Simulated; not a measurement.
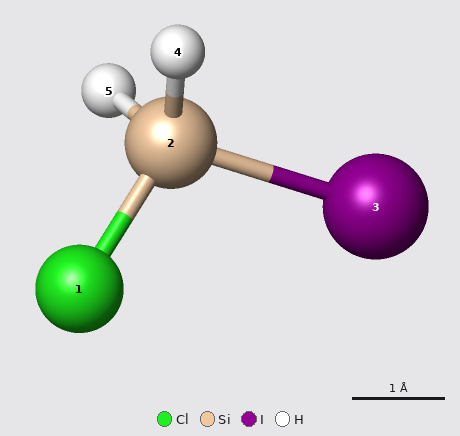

Starting structure of SiH2ICl (coarse preliminary run). The picture is a ball-and-stick view, seen at a tilt.

Method: RKS PBE-D4/def2-SVP.

The input:
```yaml
crystal:
  periodic: [false, false, false]
  atoms:
    - {symbol: Cl, position_ang: [-1.662100, 0.418100, -0.912200]}
    - {symbol: Si, position_ang: [-0.026800, 0.069600, 0.165100]}
    - {symbol: I, position_ang: [1.490900, -1.262100, -1.185000]}
    - {symbol: H, position_ang: [-0.353300, -0.663500, 1.380600]}
    - {symbol: H, position_ang: [0.601200, 1.364200, 0.510100]}
basis:
  gaussian: {orbitals: def2-SVP}
hamiltonian: {xc: pbe, dispersion: d4}
relax: {f_tol: 0.03, max_steps: 250}
```

**What does the optimiser find from here?**

The optimiser took 4 steps. Cl1 moves most after the best rigid fit: 0.10 Å. Largest moves by element: Cl 0.10 Å, I 0.07 Å, H 0.05 Å, Si 0.01 Å. Near-neighbour distances that change, for instance: Cl1–Si2 1.989 → 2.073 Å, Si2–H4 1.457 → 1.497 Å, Si2–I3 2.429 → 2.456 Å, Si2–H5 1.480 → 1.497 Å. Bond angles that change, for instance: Cl1–Si2–I3 108.0° → 111.1°, H4–Si2–H5 109.9° → 112.1°, Cl1–Si2–H4 110.8° → 108.8°. The run took of the order of 5 core-seconds on a shared host.

Final geometry:

```xyz
5

Cl   -1.7558    0.4532   -0.9088
Si   -0.0195    0.0722    0.1584
I     1.5549   -1.2719   -1.1638
H    -0.3713   -0.7027    1.3896
H     0.6416    1.3755    0.4832
```

The end point in the same view:

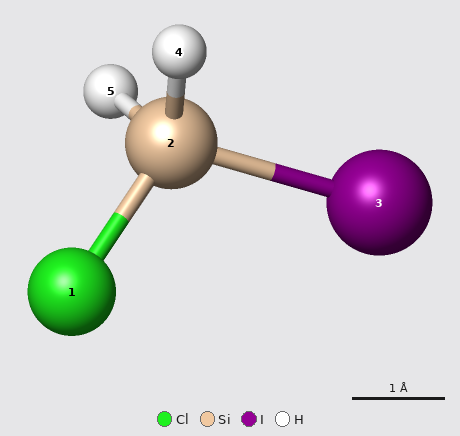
